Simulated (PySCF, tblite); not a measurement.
# C₇H₁₂GeO: geometry, infrared bands and NMR shifts

What infrared bands and NMR shifts should C₇H₁₂GeO (`[GeH3][O][C@@]12C=C[C@@H](CC1)C2`) show?

Programs: tblite 0.8.0 and PySCF 2.14.0, with density-fitted response routines of our own. Each step states its level of theory. These are calculated values for one molecule in the gas phase, unless marked as measured. Atoms count from 0, in the outputs and in this text.

**1. The starting structure**

21 atoms, charge 0, multiplicity 1; geometry from: force field or distance geometry start.

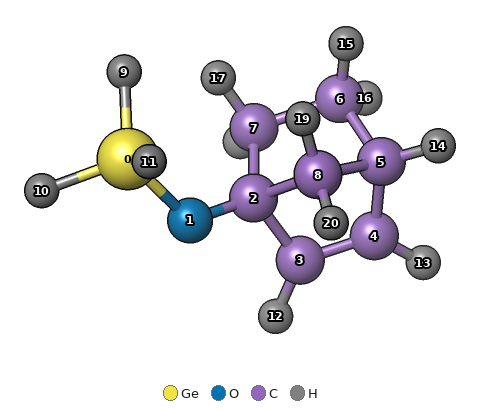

The starting geometry (germanium yellow, oxygen blue, carbon purple, hydrogen grey), atoms numbered.

**2. Relaxing the molecule with GFN2-xTB**

The job: settings as JSON, then the geometry in Å.

```
{"job": {"kind": "relax", "xc": "GFN2-xTB", "basis": "xTB"}, "charge": 0, "multiplicity": 1}
Ge     2.847200     0.028500    -0.483700
O      1.589600    -0.777000     0.371400
C      0.344600    -0.386900     0.417800
C     -0.606700    -1.219700     1.217300
C     -1.836300    -1.029700     0.753600
C     -1.722100    -0.203800    -0.464900
C     -1.393300     1.202800    -0.005700
C     -0.021800     1.026000     0.656200
C     -0.324300    -0.617700    -0.954100
H      2.697000     1.537900    -0.730800
H      4.192000    -0.149700     0.284600
H      3.051600    -0.653100    -1.862200
H     -0.309500    -1.868400     2.055800
H     -2.783500    -1.391700     1.140600
H     -2.491900    -0.288900    -1.210500
H     -1.337300     1.820600    -0.892400
H     -2.154800     1.516900     0.721100
H      0.633200     1.770100     0.195900
H     -0.180600     1.263400     1.742500
H      0.061500     0.092900    -1.707200
H     -0.263800    -1.655600    -1.245800
```

Command:

```sh
> OMP_NUM_THREADS=1 python probes_run.py task.json out
```

One launch serves the whole session: the jobs run in the order shown.

Log:

```text
step      E/eV     max force
  0    -736.72808    3.925
  1    -737.14753    1.376
  2    -737.25731    0.748
  3    -737.33596    0.719
  4    -737.37733    0.561
  5    -737.41943    0.480
  6    -737.44428    0.288
  7    -737.45583    0.260
  8    -737.46425    0.143
  9    -737.46902    0.136
 10    -737.47308    0.137
 11    -737.47675    0.121
 12    -737.48078    0.171
 13    -737.48446    0.159
 14    -737.48736    0.120
 15    -737.48967    0.122
 16    -737.49209    0.127
 17    -737.49505    0.164
 18    -737.49801    0.123
 19    -737.50022    0.094
 20    -737.50190    0.093
 21    -737.50373    0.125
 22    -737.50605    0.142
 23    -737.50888    0.176
 24    -737.51213    0.187
 25    -737.51579    0.147
 26    -737.51981    0.171
 27    -737.52349    0.135
 28    -737.52605    0.119
 29    -737.52790    0.105
 30    -737.52975    0.098
 31    -737.53159    0.108
 32    -737.53300    0.073
 33    -737.53378    0.056
 34    -737.53418    0.038
 35    -737.53446    0.038
 36    -737.53467    0.029
 37    -737.53482    0.025
 38    -737.53492    0.027
 39    -737.53501    0.028
 40    -737.53509    0.022
 41    -737.53517    0.020
 42    -737.53525    0.019
 43    -737.53534    0.023
 44    -737.53543    0.021
 45    -737.53551    0.018
 46    -737.53558    0.016
 47    -737.53564    0.015
 48    -737.53568    0.014
 49    -737.53572    0.016
 50    -737.53576    0.015
 51    -737.53580    0.017
 52    -737.53585    0.018
 53    -737.53590    0.018
 54    -737.53596    0.017
 55    -737.53602    0.019
 56    -737.53610    0.024
 57    -737.53618    0.019
 58    -737.53625    0.019
 59    -737.53631    0.017
 60    -737.53637    0.020
 61    -737.53643    0.020
 62    -737.53646    0.013
 63    -737.53649    0.011
 64    -737.53652    0.010
 65    -737.53654    0.011
 66    -737.53656    0.010
```

Step by step: (not every step is listed)

| step | energy from step 0 (eV) | largest force (eV/Å) |
| --- | --- | --- |
| 0 | 0.0000 | 3.9246 |
| 1 | -0.4194 | 1.3762 |
| 2 | -0.5292 | 0.7479 |
| 3 | -0.6079 | 0.7195 |
| 4 | -0.6493 | 0.5613 |
| 5 | -0.6914 | 0.4801 |
| 6 | -0.7162 | 0.2876 |
| 7 | -0.7278 | 0.2598 |
| 8 | -0.7362 | 0.1429 |
| 13 | -0.7564 | 0.1594 |
| 18 | -0.7699 | 0.1226 |
| 23 | -0.7808 | 0.1764 |
| 28 | -0.7980 | 0.1192 |
| 33 | -0.8057 | 0.0559 |
| 38 | -0.8068 | 0.0273 |
| 43 | -0.8073 | 0.0235 |
| 48 | -0.8076 | 0.0140 |
| 53 | -0.8078 | 0.0184 |
| 58 | -0.8082 | 0.0193 |
| 61 | -0.8084 | 0.0197 |
| 62 | -0.8084 | 0.0125 |
| 63 | -0.8084 | 0.0107 |
| 64 | -0.8084 | 0.0105 |
| 65 | -0.8085 | 0.0109 |
| 66 | -0.8085 | 0.0098 |

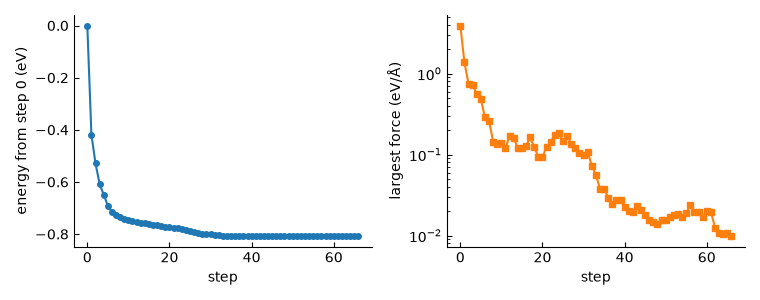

Energy and largest force along the relaxation.

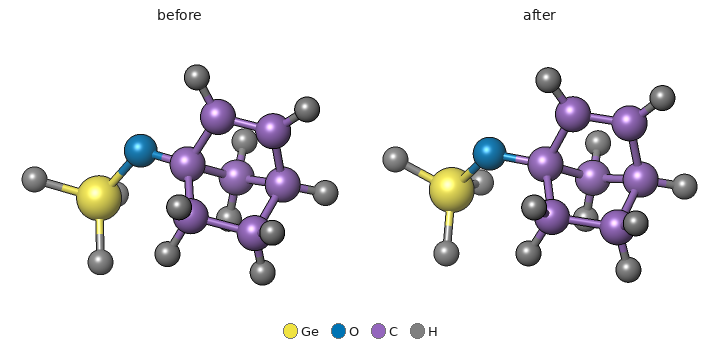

Before and after, at one scale.

Close pairs (by a distance rule), those that changed most:

| bond | before (Å) | after (Å) | change (Å) |
| --- | --- | --- | --- |
| O1–C2 | 1.306 | 1.391 | +0.085 |
| C2–C7 | 1.479 | 1.553 | +0.074 |
| Ge0–H10 | 1.559 | 1.487 | -0.072 |
| Ge0–H11 | 1.551 | 1.504 | -0.048 |
| C7–H18 | 1.123 | 1.089 | -0.035 |
| C5–C6 | 1.516 | 1.549 | +0.033 |
| Ge0–H9 | 1.537 | 1.506 | -0.031 |
| C4–C5 | 1.476 | 1.507 | +0.031 |

The end geometry stands in the next job.

**3. Vibrational analysis with GFN2-xTB**

The job: settings as JSON, then the geometry in Å.

```
{"job": {"kind": "ir", "xc": "GFN2-xTB", "basis": "xTB"}, "charge": 0, "multiplicity": 1}
Ge     2.989159    -0.082919    -0.513575
O      1.690391    -0.514630     0.560492
C      0.329172    -0.291602     0.383087
C     -0.559986    -1.174607     1.228303
C     -1.770730    -1.147404     0.688095
C     -1.714026    -0.241405    -0.515244
C     -1.550194     1.192472     0.046832
C     -0.144411     1.160551     0.664786
C     -0.291346    -0.521743    -1.003428
H      3.018259     1.399343    -0.775562
H      4.153342    -0.537799     0.291996
H      2.862344    -0.817476    -1.819307
H     -0.219703    -1.662736     2.121542
H     -2.670208    -1.608046     1.053424
H     -2.521480    -0.349612    -1.235608
H     -1.616298     1.923055    -0.758874
H     -2.321368     1.420566     0.781379
H      0.536925     1.855099     0.170399
H     -0.137523     1.373156     1.732299
H      0.074916     0.186335    -1.749101
H     -0.146155    -1.543655    -1.352407
```

Log:

```text
mode    cm-1     km/mol
  1      39.8      0.98
  2      95.0      0.44
  3     121.1      0.52
  4     215.8      1.65
  5     292.7      4.88
  6     329.5      4.26
  7     396.2      2.61
  8     437.1     18.05
  9     486.7     11.01
 10     491.8      7.11
 11     578.0     97.56
 12     625.5    119.63
 13     639.9      5.60
 14     695.9    166.30
 15     765.0    224.67
 16     778.0     19.73
 17     786.5      8.80
 18     801.6    159.01
 19     825.9      5.36
 20     831.9    156.74
 21     847.0      1.48
 22     848.2      2.80
 23     924.4      1.09
 24     959.0      5.10
 25     977.1      1.26
 26     989.9      2.63
 27    1002.5      2.70
 28    1044.5      2.98
 29    1062.4     16.81
 30    1069.9      1.71
 31    1106.9      5.27
 32    1122.4     14.29
 33    1165.6     20.52
 34    1182.1     44.75
 35    1203.2     11.96
 36    1206.2     49.51
 37    1233.2      8.42
 38    1255.6      3.42
 39    1277.8      8.61
 40    1293.4     32.20
 41    1310.1     37.82
 42    1472.2      0.25
 43    1476.6      0.36
 44    1499.4      1.71
 45    1659.2      4.38
 46    1920.7    128.33
 47    1977.1    513.49
 48    2102.5    383.41
 49    2963.2     10.96
 50    2968.1     67.12
 51    2991.8     60.25
 52    2997.5     36.78
 53    3003.6     20.74
 54    3010.4     83.86
 55    3014.1     39.91
 56    3128.1     31.62
 57    3153.2     34.03
```

Which atoms move in the most intense modes:

| cm⁻¹ | km/mol | atoms |
| --- | --- | --- |
| 626 | 119.6 | H10 36 %, O1 30 %, H11 12 % |
| 696 | 166.3 | O1 44 %, C2 12 % |
| 765 | 224.7 | H10 34 %, H11 23 %, H9 22 % |
| 802 | 159.0 | H10 58 %, H9 21 %, H11 19 % |
| 832 | 156.7 | H11 49 %, H9 46 % |
| 1921 | 128.3 | H9 61 %, H11 33 % |
| 1977 | 513.5 | H11 63 %, H9 35 % |
| 2102 | 383.4 | H10 93 % |

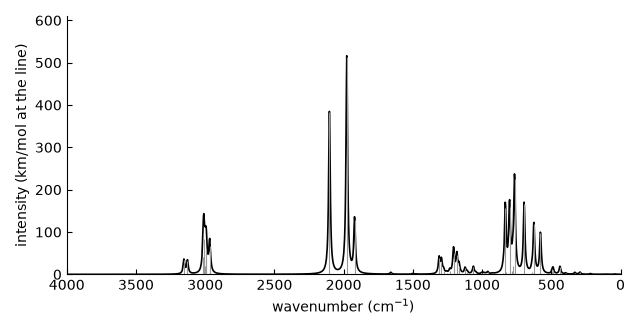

The infrared spectrum from these modes, unscaled. Lines are broadened to a width of 14 cm⁻¹ (Lorentzian).

**4. NMR shieldings: PBE0/pcSseg-1**

Settings changed since step 3:

```diff
@@ -1,2 +1,2 @@
-{"job": {"kind": "ir", "xc": "GFN2-xTB", "basis": "xTB"}, "charge": 0, "multiplicity": 1}
+{"job": {"kind": "nmr", "xc": "PBE0", "basis": "pcSseg-1"}, "charge": 0, "multiplicity": 1}
 Ge     2.989159    -0.082919    -0.513575
```

With the program's defaults for keys left out, this is: GIAO PBE0/pcSseg-1 NMR shielding, non-relativistic, gas phase.

Log:

```text
coarse grid: 78520 points
cycle   1  E = -2425.0794760654  dE =  8.382e-01  |g| = 1.117e+00  |ddm| = 4.268e+00
cycle   2  E = -2424.8798763727  dE =  1.996e-01  |g| = 1.494e+00  |ddm| = 1.852e+00
cycle   3  E = -2425.2121279688  dE = -3.323e-01  |g| = 2.779e-01  |ddm| = 1.413e+00
cycle   4  E = -2425.2254154933  dE = -1.329e-02  |g| = 7.904e-02  |ddm| = 2.777e-01
cycle   5  E = -2425.2263761113  dE = -9.606e-04  |g| = 2.430e-02  |ddm| = 8.751e-02
cycle   6  E = -2425.2265103953  dE = -1.343e-04  |g| = 7.878e-03  |ddm| = 2.671e-02
cycle   7  E = -2425.2265239949  dE = -1.360e-05  |g| = 1.794e-03  |ddm| = 7.637e-03
cycle   8  E = -2425.2265246723  dE = -6.774e-07  |g| = 4.886e-04  |ddm| = 2.080e-03
final grid: 167168 points
cycle   9  E = -2425.2265639939  dE = -5.877e-08  |g| = 6.666e-04  |ddm| = 2.958e-03
cycle  10  E = -2425.2265638649  dE =  1.290e-07  |g| = 9.931e-04  |ddm| = 1.650e-03
cycle  11  E = -2425.2265640977  dE = -2.328e-07  |g| = 1.021e-04  |ddm| = 9.903e-04
cycle  12  E = -2425.2265641002  dE = -2.424e-09  |g| = 1.271e-05  |ddm| = 9.406e-05
cycle  13  E = -2425.2265641002  dE = -2.774e-11  |g| = 6.629e-06  |ddm| = 2.155e-05
converged SCF energy = -2425.2265641002

GIAO shielding tensors (ppm)
atom      isotropic    diamagn.    paramagn.     s11        s22        s33       span
  0 Ge    1435.778    2755.668   -1319.889   1316.109   1345.384   1645.842    329.732
  1 O      313.604     402.423     -88.819    275.839    309.697    355.276     79.438
  2 C       93.591     239.058    -145.467     64.579     79.473    136.720     72.141
  3 C       36.663     252.412    -215.749    -66.124     35.140    140.972    207.095
  4 C       45.264     256.000    -210.736    -61.550     40.528    156.814    218.364
  5 C      144.096     251.064    -106.968    134.429    143.545    154.314     19.886
  6 C      156.535     248.917     -92.382    141.202    156.025    172.376     31.174
  7 C      156.238     248.089     -91.851    140.146    155.212    173.356     33.210
  8 C      129.423     248.520    -119.097    106.121    133.931    148.217     42.096
  9 H       26.672      28.818      -2.146     19.408     23.557     37.050     17.641
 10 H       27.139      28.378      -1.239     19.795     22.588     39.033     19.238
 11 H       26.854      28.701      -1.848     19.763     23.417     37.381     17.618
 12 H       25.213      32.099      -6.886     23.464     25.639     26.535      3.071
 13 H       25.427      32.086      -6.659     23.948     25.321     27.011      3.063
 14 H       29.122      32.628      -3.506     25.208     25.902     36.255     11.046
 15 H       29.768      30.579      -0.811     25.258     27.228     36.817     11.559
 16 H       30.441      30.140       0.301     25.529     27.376     38.418     12.889
 17 H       29.777      31.842      -2.064     24.995     29.613     34.725      9.729
 18 H       30.470      30.616      -0.145     26.166     27.959     37.286     11.121
 19 H       30.399      32.742      -2.343     26.515     28.982     35.699      9.184
 20 H       30.164      31.895      -1.731     26.330     29.244     34.918      8.588
```

It took 1.8 min on 1 thread of Arm Neoverse N1, shared host; peak memory 1.1 GiB.

Shifts follow as δ = σ(reference) − σ, with reference shieldings (ppm) from runs at the same level and on the same kind of geometry: ¹H TMS 31.72, ¹³C TMS 186.9, ¹⁷O H2O 336.1, ⁷³Ge GeMe4 1331. The references are single molecules in the gas phase, so shifts against H2O, NH3, PH3, H3PO4 or CFCl3 are not on the usual liquid scales and can be off by tens of ppm. Atoms listed in one row are averaged.

| atoms | environment | σ (ppm) | δ (ppm) |
| --- | --- | --- | --- |
| C3 | alkene CH | 36.7 | 150.3 |
| C4 | alkene CH | 45.3 | 141.7 |
| C2 | allylic fully substituted sp3 carbon bonded to O | 93.6 | 93.3 |
| C8 | sp3 CH2 in a ring | 129.4 | 57.5 |
| C5 | allylic sp3 CH | 144.1 | 42.8 |
| C7 | sp3 CH2 in a ring | 156.2 | 30.7 |
| C6 | sp3 CH2 in a ring | 156.5 | 30.4 |
| H12 | hydrogen on an alkene CH | 25.21 | 6.50 |
| H13 | hydrogen on an alkene CH | 25.43 | 6.29 |
| H9, H10, H11 | hydrogen on a germanium bonded to O | 26.89 | 4.83 |
| H14 | hydrogen on an allylic sp3 CH | 29.12 | 2.60 |
| H15 | hydrogen on an sp3 CH2 in a ring | 29.77 | 1.95 |
| H17 | hydrogen on an sp3 CH2 in a ring | 29.78 | 1.94 |
| H20 | hydrogen on an sp3 CH2 in a ring | 30.16 | 1.55 |
| H19 | hydrogen on an sp3 CH2 in a ring | 30.40 | 1.32 |
| H16 | hydrogen on an sp3 CH2 in a ring | 30.44 | 1.28 |
| H18 | hydrogen on an sp3 CH2 in a ring | 30.47 | 1.25 |
| Ge0 | germanium bonded to O, 3 H | 1436 | -105 |
| O1 | oxygen bonded to C, Ge | 313.6 | 22.5 |

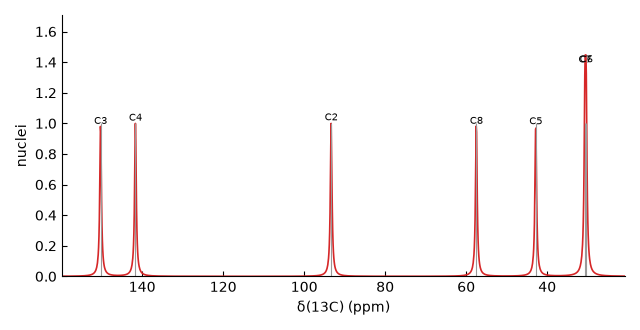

¹³C lines at the computed shifts, without couplings. Lines are broadened to a width of 0.48 ppm (Lorentzian).

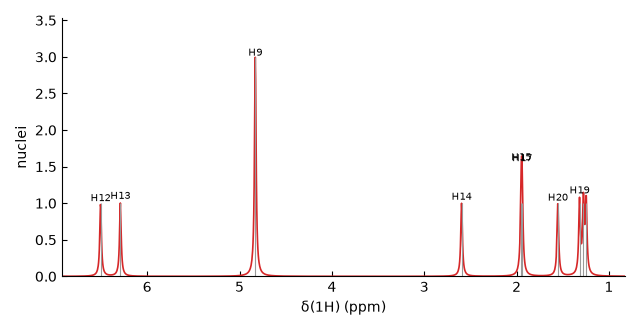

¹H lines at the computed shifts, without couplings. Lines are broadened to a width of 0.02 ppm (Lorentzian).

The run also stored atomic charges by several schemes (e):

| atoms | Mulliken | IAO | Hirshfeld | ESP fit |
| --- | --- | --- | --- | --- |
| Ge0 | 0.52 | 0.73 | 0.39 | 0.45 |
| O1 | -0.73 | -0.61 | -0.24 | -0.56 |
| C2 | -0.01 | 0.22 | 0.08 | 0.69 |
| C3 | -0.01 | -0.17 | -0.06 | -0.32 |
| C4 | -0.04 | -0.17 | -0.05 | -0.26 |
| C5 | -0.30 | -0.12 | -0.03 | 0.14 |
| C6 | -0.13 | -0.27 | -0.07 | -0.22 |
| C7 | -0.12 | -0.28 | -0.08 | -0.21 |
| C8 | -0.07 | -0.27 | -0.08 | -0.40 |

Mulliken charges:

Ge0 0.52; O1 -0.73; C2 -0.01; C3 -0.01; C4 -0.04; C5 -0.30; C6 -0.13; C7 -0.12; C8 -0.07; H9 -0.04; H10 -0.02; H11 -0.03; H12 0.08; H13 0.08; H14 0.09; H15 0.12; H16 0.12; H17 0.12; H18 0.12; H19 0.11; H20 0.13

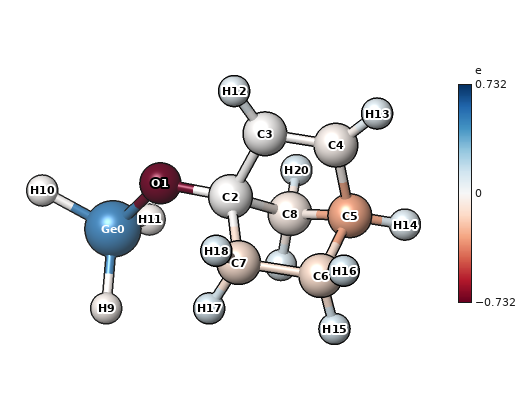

Mulliken charges, as colours on the atoms.

Mayer bond orders: Ge0–O1 0.83, O1–C2 0.84, C2–C3 0.96, C3–C4 1.84, C4–C5 0.98, C5–C6 0.98, C6–C7 1.02, C5–C8 0.96, C7–C2 0.97, C8–C2 0.97.

Ring of atoms C2, C3, C4, C5, C8: NICS(0) -6.7, NICS(1) -7.5, NICS(1)zz -8.1 ppm (means of both faces; NICS(1) differs between them: -9.2 and -5.8).

The two faces differ (NICS(1)zz -4.9 and -11.3 ppm).

Ring of atoms C2, C5, C6, C7, C8: NICS(0) -8.7, NICS(1) -6.4, NICS(1)zz -8.8 ppm (means of both faces; NICS(1) differs between them: -8.9 and -3.9).

The two faces differ (NICS(1)zz -15.2 and -2.3 ppm).

**5. What came out**

| quantity | value |
| --- | --- |
| strongest single infrared mode (GFN2-xTB) | 1977 cm⁻¹, 513 km/mol |
| zero-point energy (GFN2-xTB) | 103.9 kcal/mol |
| ¹³C shifts against TMS (PBE0/pcSseg-1) | 150.3, 141.7, 93.3, 57.5, 42.8, 30.7, 30.4 ppm |
| ¹H shifts against TMS (PBE0/pcSseg-1, means over atoms taken as alike) | 6.50, 6.29, 4.83, 2.60, 1.95, 1.94, 1.55, 1.32, 1.28, 1.25 ppm |
| ⁷³Ge shifts against GeMe4 (PBE0/pcSseg-1) | -105 ppm |
| ¹⁷O shifts against H2O (PBE0/pcSseg-1) | 22.5 ppm |

In words: Over 66 steps the energy fell by 0.808 eV; of the close pairs, O1–C2 changed most, 1.306 to 1.391 Å. All 57 modes are real, so the xTB geometry is a minimum. The strongest single mode, at 1977 cm⁻¹, moves mainly H11 and H9. Unscaled tight-binding wavenumbers are off by several per cent, some by more. Its intensities can rank the bands wrongly. At PBE0/pcSseg-1: The largest span, 330 ppm, is at Ge0, where the paramagnetic term is -1320 ppm. Spin-orbit coupling is left out, which matters for shieldings and couplings at and beside the heavy atoms.
